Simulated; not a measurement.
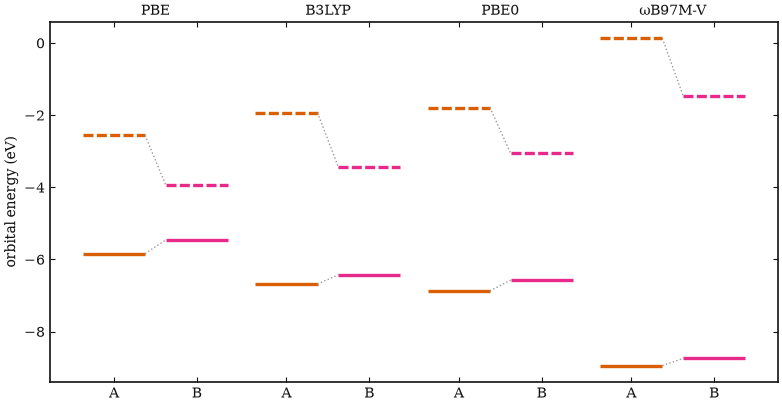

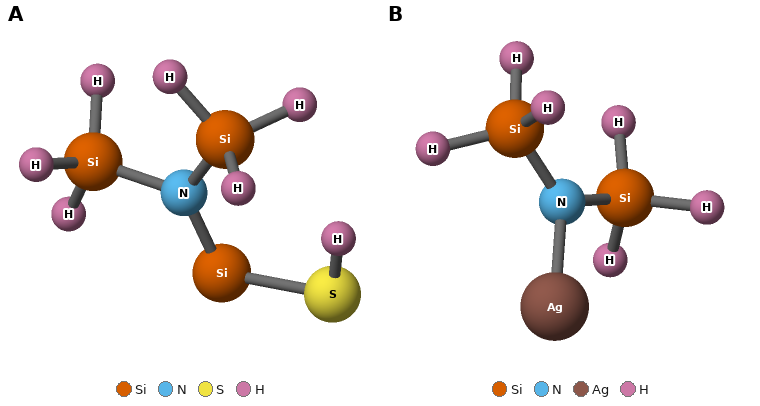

One change: A, Si₃NH₇S (SMILES [SiH3]N([SiH3])[Si]S), becomes B, AgSi₂NH₆ (SMILES [SiH3][N]([SiH3])[Ag]). SiHS (bound through Si) on N is replaced by Ag. HOMO (solid) and LUMO (dashed) computed in def2-TZVPP at PBE0-D4/def2-TZVP geometries, both minima by their frequencies, gas phase. Empty levels above zero depend strongly on the basis.

**What does the change do to HOMO and LUMO?**

PBE: the HOMO rises by 0.38 eV, the LUMO falls by 1.38 eV, and the separation goes from 3.28 to 1.52 eV. B3LYP: the HOMO rises by 0.25 eV, the LUMO falls by 1.50 eV, and the separation goes from 4.75 to 3.00 eV. PBE0: the HOMO rises by 0.30 eV, the LUMO falls by 1.27 eV, and the separation goes from 5.08 to 3.52 eV. ωB97M-V: the HOMO rises by 0.20 eV, the LUMO falls by 1.59 eV, and the separation goes from 9.08 to 7.28 eV.

**Do the functionals agree on the effect?**

They agree on the direction for both levels; the HOMO shift lies between 0.20 and 0.38 eV and the LUMO shift between −1.59 and −1.27 eV, while the separations themselves differ by up to 5.8 eV between functionals.

Note: core potentials past krypton; one conformer of each flexible molecule.
